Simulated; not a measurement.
SbAs (honeycomb multilayer), computed twice by G0W0.

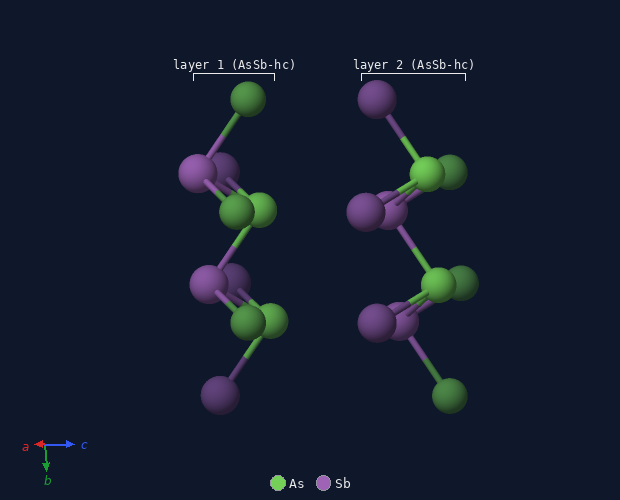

The structure (arsenic green, antimony purple). 1×2×1 cells are drawn. Some periodic images of atoms are drawn too.

The cell holds 4 atoms: 2 As and 2 Sb. Cell: a = 3.832 Å, b = 3.832 Å, c = 37.000 Å, α = 90.0°, β = 90.0°, γ = 120.0°. Regions: layer 1 (AsSb-hc), 2 atoms (1 As and 1 Sb); layer 2 (AsSb-hc), 2 atoms (1 As and 1 Sb). Vacuum lies along c.

```xyz
4
Lattice="3.8319 0.0000 0.0000 -1.9160 3.3186 0.0000 0.0000 0.0000 37.0000" Properties=species:S:1:pos:R:3
As    0.0000    2.2124   16.5565
Sb    1.9160    1.1062   15.0400
As    1.9160    1.1062   21.9600
Sb    0.0000    2.2124   20.4437
```

The structure was relaxed with PBE-D3(BJ). The runs that relaxed it are not among those shown. Spin-orbit coupling is left out unless a run names it.

The first (start PBE, 6×6×1 mesh, 559 empty bands, screening to 65 eV, PAW set soft_1 files; 4 threads of Arm Neoverse N1, shared host) gave, on its mesh: starting gap 1.05 eV, G0W0 gap 1.62 eV, mean of 1 + 4πα/V (set by the cell height) 3.87, 17 min.

**Question.** The second changes empty bands from 559 to 230 and screening cutoff (eV) from 65.0 to 36. What does it give?

It gave: starting gap 1.05 eV, G0W0 gap 1.46 eV, mean of 1 + 4πα/V (set by the cell height) 3.99, 3.4 min. The G0W0 gap moves by −0.17 eV, +0.0001 eV from the start and −0.17 eV from the correction. Σc changes by +0.35 eV at the valence top and +0.18 eV at the conduction bottom, and Σx − Vxc between them by +0.0001 eV.

Limits: not at the basis limit; coarse mesh for a sheet; no spin-orbit coupling.

[Paths, hosts, dates, memory and timing lines, banners, echoed tables and standing remarks are left out of the program output.]

[Logs are printed without paths, hosts, clocks, repeated set-up lines and the standing remarks that a program may print on its own settings, such as how far it seeks lower states.]

[Runs of the session that timed out or met a known fault of the program may be left out.]

[Cells called generated may have been cut or substituted from an entry of the Crystallography Open Database or the Materials Project.]

[Hosts, paths, dates, database ids (printed as entryN), source tags and the programs' standing remarks are cut or masked in the printed files.]
